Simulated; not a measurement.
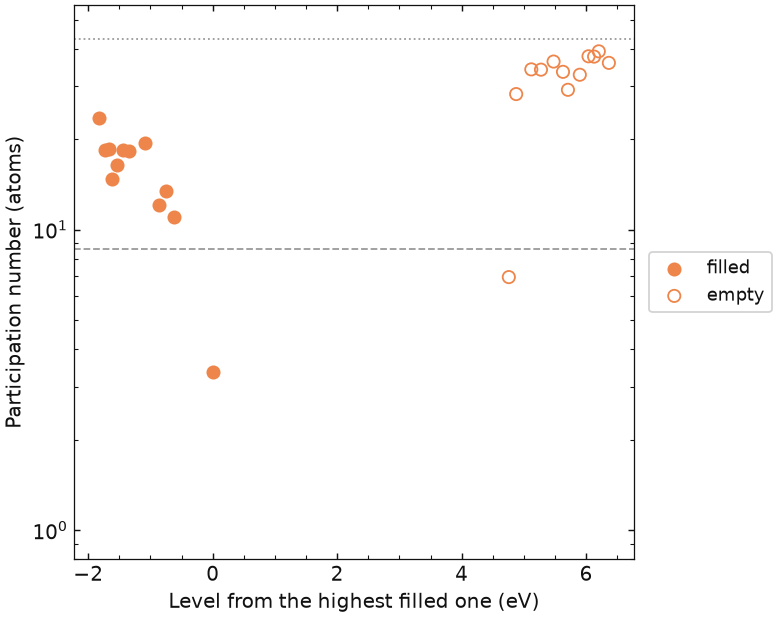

Write a caption with the findings.

Levels near the gap of a 43-atom cell against the number of atoms over which each spreads (dotted: all atoms; dashed: a fifth of them). Host Si₃N₄ with O on a site of N and interstitial N. System: Si$_{18}$N$_{24}$O (defect cell), 43 atoms in the cell. Computed with an electronic-structure code: DFT, r2SCAN, PAW, plane waves, one k point, (0.25, 0.25, 0.25), 500 eV cutoff, Fermi-Dirac smearing of 0.01 eV.

2 of the 24 levels shown spread over less than a fifth of the cell: 0.00 eV (filled, over about 3 atoms, mostly N) and 4.76 eV (empty, over about 7 atoms, mostly N). The lowest empty level lies 4.76 eV above the highest filled one.

One k point in a finite cell, so levels carry errors of tenths of an eV.

Time and hardware: the r2SCAN single point behind this (43 atoms in its input) took 6.1 s of wall time on one NVIDIA H100 GPU, with 2 threads of AMD EPYC 7R13. The host was shared with other jobs. The program was a development build.
